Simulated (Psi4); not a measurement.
# Run report: C₂H₄Al (charge −1), field calculation

C₂H₄Al, charge −1, SMILES C#[C][AlH3-], computed with CISD/def2-SVP, RHF, in an applied electric field (Psi4 1.11).

The geometry comes from this level: GFN2-xTB.

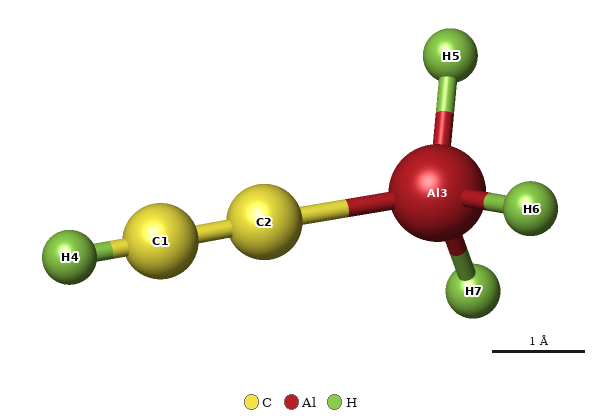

Fig. 1: The structure as given in the input (ball-and-stick view, seen at a tilt; atoms are numbered from 1 in the order of the input). Sticks mark near contacts. Bond lengths as drawn: Al–C 2.02 Å, Al–H 1.62 Å, C–C 1.21 Å and C–H 1.06 Å.

**Results in brief**

```json
{"quantity": "outcome", "value": "converged"}
{"quantity": "total energy", "value": "−320.141605 hartree"}
{"quantity": "SCF energy", "value": "−319.812977 hartree"}
{"quantity": "MP2 energy", "value": "−320.148688 hartree"}
{"quantity": "correlation energy", "value": "−0.328627 hartree"}
{"quantity": "basis functions", "value": "66"}
{"quantity": "HOMO of the SCF reference", "value": "−5.28 eV"}
{"quantity": "LUMO of the SCF reference", "value": "8.93 eV"}
{"quantity": "hardware", "value": "1 thread of Intel Xeon @ 2.90GHz (Ice Lake), 192 GiB of memory available, shared host"}
{"quantity": "wall time", "value": "5.7 s"}
{"quantity": "peak memory", "value": "0.31 GiB"}
```

**Notes**

Settings chosen away from the usual ones: diis_max_vecs set to 3.

**Input file (c2h4al.py)**
```python
import psi4

psi4.set_memory('1600 MB')
psi4.set_num_threads(1)
psi4.core.set_output_file('output.dat', False)

molecule = psi4.geometry("""
-1 1
C     -1.73098913    -3.57254614     0.06942854
C     -0.74935200    -1.50446766     0.01330367
Al     0.92881929     1.91374454    -0.03951417
H     -2.60922045    -5.37685664     0.11485755
H      0.53751370     3.22504440    -2.78562638
H     -0.30836551     3.71066622     2.11798614
H      3.93157520     1.60445307     0.50958355
units au
symmetry c1
no_reorient
no_com
""")

psi4.set_options({
    'basis': 'def2-SVP',
    'scf_type': 'pk',
    'freeze_core': True,
    'perturb_h': True,
    'perturb_with': 'dipole',
    'perturb_dipole': [0.005, 0.0, 0.0],
    'diis_max_vecs': 3,
})

result = psi4.energy('cisd')
print(f'total energy {result:.8f} hartree = {result * 27.211386:.5f} eV')
```

Launched with:
```bash
python c2h4al.py
```

**Log**
```
=> Loading Basis Set <=

    Name: DEF2-SVP
    Role: ORBITAL
    Keyword: BASIS

         ---------------------------------------------------------
                                   SCF
                              RHF Reference
                        1 Threads,   1525 MiB Core
         ---------------------------------------------------------

  ==> Geometry <==

    Molecular point group: c1
    Full point group: C1

    Geometry (in Bohr), charge = -1, multiplicity = 1:

       Center              X                  Y                   Z               Mass
    ------------   -----------------  -----------------  -----------------  -----------------
         C           -1.730989130000    -3.572546140000     0.069428540000    12.000000000000
         C           -0.749352000000    -1.504467660000     0.013303670000    12.000000000000
         AL           0.928819290000     1.913744540000    -0.039514170000    26.981538530000
         H           -2.609220450000    -5.376856640000     0.114857550000     1.007825032230
         H            0.537513700000     3.225044400000    -2.785626380000     1.007825032230
         H           -0.308365510000     3.710666220000     2.117986140000     1.007825032230
         H            3.931575200000     1.604453070000     0.509583550000     1.007825032230

  Running in c1 symmetry.

  Rotational constants: A =      2.38864  B =      0.14193  C =      0.14193 [cm^-1]
  Rotational constants: A =  71609.69360  B =   4255.09832  C =   4254.99676 [MHz]
  Nuclear repulsion =   74.128823999453161

  Charge       = -1
  Multiplicity = 1
  Electrons    = 30
  Nalpha       = 15
  Nbeta        = 15

  ==> Algorithm <==

  SCF Algorithm Type is PK.
  DIIS enabled.
  MOM disabled.
  Fractional occupation disabled.
  Guess Type is SAD.
  Energy threshold   = 1.00e-08
  Density threshold  = 1.00e-08
  Integral threshold = 1.00e-12

  ==> Primary Basis <==

  Basis Set: DEF2-SVP
    Blend: DEF2-SVP
    Number of shells: 32
    Number of basis functions: 66
    Number of Cartesian functions: 69
    Spherical Harmonics?: true
    Max angular momentum: 2

  ==> Integral Setup <==

  Using in-core PK algorithm.
   Calculation information:
      Number of atoms:                   7
      Number of AO shells:              32
      Number of primitives:             62
      Number of atomic orbitals:        69
      Number of basis functions:        66

      Integral cutoff                 1.00e-12
      Number of threads:                 1

  Performing in-core PK
  Using 4890732 doubles for integral storage.
  We computed 127110 shell quartets total.
  Whereas there are 139656 unique shell quartets.

  ==> DiskJK: Disk-Based J/K Matrices <==

    J tasked:                  Yes
    K tasked:                  Yes
    wK tasked:                  No
    Memory [MiB]:             1144
    Schwarz Cutoff:          1E-12

  Perturbing V by 0.005000 mu(x).
  Minimum eigenvalue in the overlap matrix is 8.9821000038E-04.
  Reciprocal condition number of the overlap matrix is 2.1099269090E-04.
    Using symmetric orthogonalization.

  ==> Pre-Iterations <==

  SCF Guess: Superposition of Atomic Densities via on-the-fly atomic UHF (no occupation information).

   -------------------------
    Irrep   Nso     Nmo
   -------------------------
     A         66      66
   -------------------------
    Total      66      66
   -------------------------

  ==> Iterations <==

                        Total Energy        Delta E     RMS |[F,P]|

   @RHF iter SAD:  -318.48193723076236   -3.18482e+02   0.00000e+00
   @RHF iter   1:  -319.73973537401969   -1.25780e+00   4.69674e-03 ADIIS/DIIS
   @RHF iter   2:  -319.79634458796608   -5.66092e-02   2.53328e-03 ADIIS/DIIS
   @RHF iter   3:  -319.81168248409881   -1.53379e-02   6.22521e-04 ADIIS/DIIS
   @RHF iter   4:  -319.81281274397355   -1.13026e-03   1.81144e-04 ADIIS/DIIS
   @RHF iter   5:  -319.81295497412259   -1.42230e-04   5.66559e-05 DIIS
   @RHF iter   6:  -319.81297589787800   -2.09238e-05   1.77558e-05 DIIS
   @RHF iter   7:  -319.81297701978309   -1.12191e-06   1.14711e-05 DIIS
   @RHF iter   8:  -319.81297734364796   -3.23865e-07   3.66409e-06 DIIS
   @RHF iter   9:  -319.81297738633145   -4.26835e-08   1.29948e-06 DIIS
   @RHF iter  10:  -319.81297739331427   -6.98282e-09   4.41307e-07 DIIS
   @RHF iter  11:  -319.81297739430073   -9.86461e-10   1.83558e-07 DIIS
   @RHF iter  12:  -319.81297739438816   -8.74252e-11   1.11312e-07 DIIS
   @RHF iter  13:  -319.81297739442317   -3.50155e-11   2.63589e-08 DIIS
   @RHF iter  14:  -319.81297739442539   -2.21689e-12   1.14662e-08 DIIS
   @RHF iter  15:  -319.81297739442635   -9.66338e-13   4.91057e-09 DIIS
  Energy and wave function converged.

  ==> Post-Iterations <==

    Orbital Energies [Eh]
    ---------------------

    Doubly Occupied:

       1A    -58.218598     2A    -11.044950     3A    -11.029943
       4A     -4.651496     5A     -2.969811     6A     -2.969728
       7A     -2.969660     8A     -0.814593     9A     -0.548584
      10A     -0.404331    11A     -0.281724    12A     -0.231623
      13A     -0.228987    14A     -0.198302    15A     -0.194083

    Virtual:

      16A      0.328116    17A      0.329637    18A      0.333588
      19A      0.348688    20A      0.362618    21A      0.412940
      22A      0.418451    23A      0.493275    24A      0.597182
      25A      0.641128    26A      0.647051    27A      0.674142
      28A      0.826433    29A      0.826498    30A      0.859401
      31A      0.860541    32A      0.885259    33A      0.927517
      34A      0.927966    35A      1.008318    36A      1.026274
      37A      1.113883    38A      1.114279    39A      1.196608
      40A      1.291742    41A      1.297189    42A      1.349951
      43A      1.482966    44A      1.669723    45A      1.750458
      46A      1.752839    47A      1.881573    48A      1.990283
      49A      1.991778    50A      2.006035    51A      2.009051
      52A      2.096614    53A      2.146764    54A      2.151801
      55A      2.322099    56A      2.322977    57A      2.398630
      58A      2.433549    59A      2.433968    60A      2.573949
      61A      2.615829    62A      2.622373    63A      3.213866
      64A      3.242414    65A      3.244067    66A      4.202705

    Final Occupation by Irrep:
              A
    DOCC [    15 ]
    NA   [    15 ]
    NB   [    15 ]

  @RHF Final Energy:  -319.81297739442635

   => Energetics <=

    Nuclear Repulsion Energy =             74.1288239994531608
    One-Electron Energy =                -594.3707798257505601
    Two-Electron Energy =                 200.4289784318710304
    Total Energy =                       -319.8129773944263547

Computation Completed

Properties will be evaluated at   0.000000,   0.000000,   0.000000 [a0]

Properties computed using the SCF density matrix

 Multipole Moments:

 ------------------------------------------------------------------------------------
     Multipole            Electronic (a.u.)      Nuclear  (a.u.)        Total (a.u.)
 ------------------------------------------------------------------------------------

 L = 1.  Multiply by 2.5417464519 to convert [e a0] to [Debye]
 Dipole X            :          0.3316495           -1.2558931           -0.9242436
 Dipole Y            :          0.9007868           -2.4200967           -1.5193099
 Dipole Z            :          0.0938761           -0.0604901            0.0333860
 Magnitude           :                                                    1.7786634

 ------------------------------------------------------------------------------------

	total time  =          2 seconds =       0.03 minutes
 MINTS: Wrapper to libmints.

   Calculation information:
      Number of threads:                 1
      Number of atoms:                   7
      Number of AO shells:              32
      Number of SO shells:              32
      Number of primitives:             62
      Number of atomic orbitals:        69
      Number of basis functions:        66

      Number of irreps:                  1
      Integral cutoff                 1.00e-12
      Number of functions per irrep: [  66 ]

 OEINTS: Overlap, kinetic, potential, dipole, and quadrupole integrals
         stored in file 35.

      Computing two-electron integrals...done
      Computed 2172055 non-zero two-electron integrals.
        Stored in file 33.

        ==> Transform all two-electron integrals <==

	Presorting SO-basis two-electron integrals.
	Sorting File: SO Ints (nn|nn) nbuckets = 1
	Constructing frozen core operators
	Starting first half-transformation.
	Sorting half-transformed integrals.
	First half integral transformation complete.
	Starting second half-transformation.
	Two-electron integral transformation complete.

	total time  =          1 seconds =       0.02 minutes

        **********************************************************
        *                                                        *
        *                   CCSD Integral Sort                   *
        *                                                        *
        **********************************************************

        CC integral sort will use                     80.49 mb

        Number of (ab|cd) temporary files:                2
        Number of (ab|ci) temporary files:                3
        Starting temporary file number:                 270

        Initial sort........done.

        Sort (IJ|KL)........done.
        Sort (IJ|KA) 1/2....done.
        Sort (IJ|KA) 2/2....done.
        Sort (IA|JB)........done.
        Sort (IJ|AB)........done.
        Sort (IA|BC) 1/3....done.
        Sort (IA|BC) 2/3....done.
        Sort (IA|BC) 3/3....done.
        Sort (AB|CD) 1/2....done.
        Sort (AB|CD) 2/2....done.

	total time  =          0 seconds =       0.00 minutes

        *******************************************************
        *                                                     *
        *                        CISD                         *
        *      Singles Doubles Configuration Interaction      *
        *                                                     *
        *                                                     *
        *******************************************************

  ==> Input parameters <==

        Freeze core orbitals?                 yes
        Use frozen natural orbitals?           no
        r_convergence:                  1.000e-07
        e_convergence:                  1.000e-06
        Number of DIIS vectors:                 3
        Number of frozen core orbitals:         7
        Number of active occupied orbitals:     8
        Number of active virtual orbitals:     51
        Number of frozen virtual orbitals:      0

  ==> Memory <==

        available memory =                           1525.88 mb
        minimum memory requirements for QCISD =         3.86 mb
        (T) algorithm:                                  2.76 mb (low-memory)
        memory requirements for QCISD(T) =              2.76 mb

  ==> Define tiling <==

        v(ab,cd) diagrams will be evaluated in   1 blocks.
        v(ab,ci) diagrams will be evaluated in   1 blocks over ov2.
        v(ab,ci) diagrams will be evaluated in   1 blocks over ov.

  Allocate cpu memory (    17.28 mb).....done.
  Initialize cpu memory..................done.

  Begin CISD iterations

   Iter  DIIS          Energy       d(Energy)          |d(T)|     time
      0   0 1   -0.3357105440   -0.3357105440    0.3341295449        0
      1   1 1   -0.3158011663    0.0199093777    0.0594359217        0
      2   2 1   -0.3278545605   -0.0120533942    0.0153787984        0
      3   3 1   -0.3284794446   -0.0006248840    0.0056298778        0
      4   3 2   -0.3286154674   -0.0001360228    0.0017352287        0
      5   3 3   -0.3286260705   -0.0000106031    0.0005691616        0
      6   3 1   -0.3286273299   -0.0000012595    0.0001723649        0
      7   3 2   -0.3286274350   -0.0000001051    0.0000468108        1
      8   3 3   -0.3286274415   -0.0000000065    0.0000184414        0
      9   3 1   -0.3286274427   -0.0000000011    0.0000071645        0
     10   3 2   -0.3286274428   -0.0000000002    0.0000030834        0
     11   3 3   -0.3286274429   -0.0000000000    0.0000014629        0
     12   3 1   -0.3286274429   -0.0000000000    0.0000005424        0
     13   3 2   -0.3286274429   -0.0000000000    0.0000002200        0
     14   3 3   -0.3286274429   -0.0000000000    0.0000000909        0

  CISD iterations converged!

  CISD variational energy:      -0.328627442863
  CISD transition energy:       -0.328627437943

        OS SCS-MP2 correlation energy:          -0.318200808953
        SS SCS-MP2 correlation energy:          -0.023514401078
        SCS-MP2 correlation energy:             -0.341715210031
      * SCS-MP2 total energy:                 -320.154692604457

        OS MP2 correlation energy:              -0.265167340794
        SS MP2 correlation energy:              -0.070543203233
        MP2 correlation energy:                 -0.335710544028
      * MP2 total energy:                     -320.148687938454

        OS CISD correlation energy:             -0.271762069360
        SS CISD correlation energy:             -0.056865368583
        CISD correlation energy:                -0.328627442863
      * CISD total energy:                    -320.141604837289

  Total time for CISD iterations:       0.47 s (user)
                                        0.36 s (system)
                                           1 s (total)

  Time per iteration:                   0.03 s (user)
                                        0.03 s (system)
                                        0.07 s (total)

	total time  =          1 seconds =       0.02 minutes
```

**Standard output**
```
total energy -320.14160484 hartree = -8711.49678 eV
```

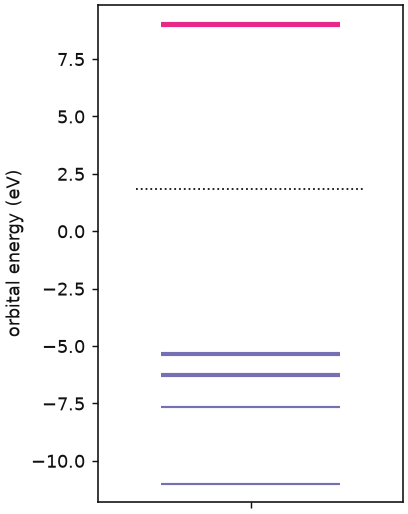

Fig. 2: Orbital energies near the frontier (SCF reference); the dotted line parts filled from empty levels, and levels within 0.02 eV of each other stand side by side. Highest filled −5.28 eV, lowest empty 8.93 eV, 14.21 eV apart.
